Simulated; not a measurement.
```yaml
atoms:
  - { symbol: C, position_ang: [-0.8775, -0.5615, 0.0911] }
  - { symbol: C, position_ang: [0.0338, -0.6317, -0.7557] }
  - { symbol: F, position_ang: [-3.7181, -0.8684, -0.5793] }
  - { symbol: Na, position_ang: [-2.9419, -0.5205, 1.2717] }
  - { symbol: Zn, position_ang: [-2.1322, -0.9200, -1.6164] }
  - { symbol: H, position_ang: [0.8804, -0.6779, -1.4248] }
  - { symbol: H, position_ang: [-2.0705, -1.1569, -3.1448] }
```

Geometry: r2SCAN-D4/def2-SVP.

These are results of isolated molecule in a Gaussian basis; Kohn-Sham density functional theory, functional PBE0, not measurements.

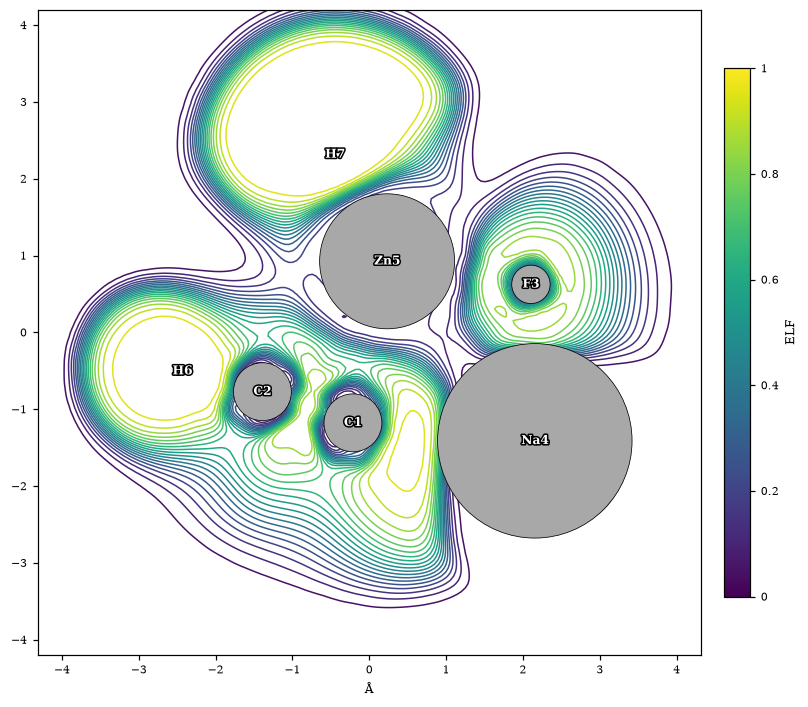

C2H2FNaZn. Electron localisation function on the molecular plane. Grey discs cover the atomic cores.

> Interpret the plot.

Atoms in the plane: C, F, Na, Zn and H.
C–C (1.25 Å): the ELF peaks at about 0.90 between the atoms: a multiple bond.
Zn–F (1.90 Å): the ELF peaks at about 0.85 in the valence shell of F, 0.5 Å from its nucleus, and is about 0.10 at the midpoint.
Na–F (2.04 Å): the ELF peaks at about 0.85 in the valence shell of F, 0.6 Å from its nucleus, and is about 0.10 at the midpoint; an ionic contact with no shared pair.
C–Zn (2.15 Å): the ELF peaks at about 0.65 in the valence shell of C, 0.7 Å from its nucleus, and is about 0.25 at the midpoint.
C–Na (2.38 Å): the ELF peaks at about 0.95 in the valence shell of C, 0.8 Å from its nucleus, and is about 0.45 at the midpoint.

The run behind this (7 atoms in its input) took 11 s on 2 threads of Arm Neoverse V1. The command was `dft run input.yaml --threads 2 --pin off --max-ram 4350MiB --events-out events.jsonl --progress --plain --runs-dir runs`. The host was shared with other jobs. The program was a development build.
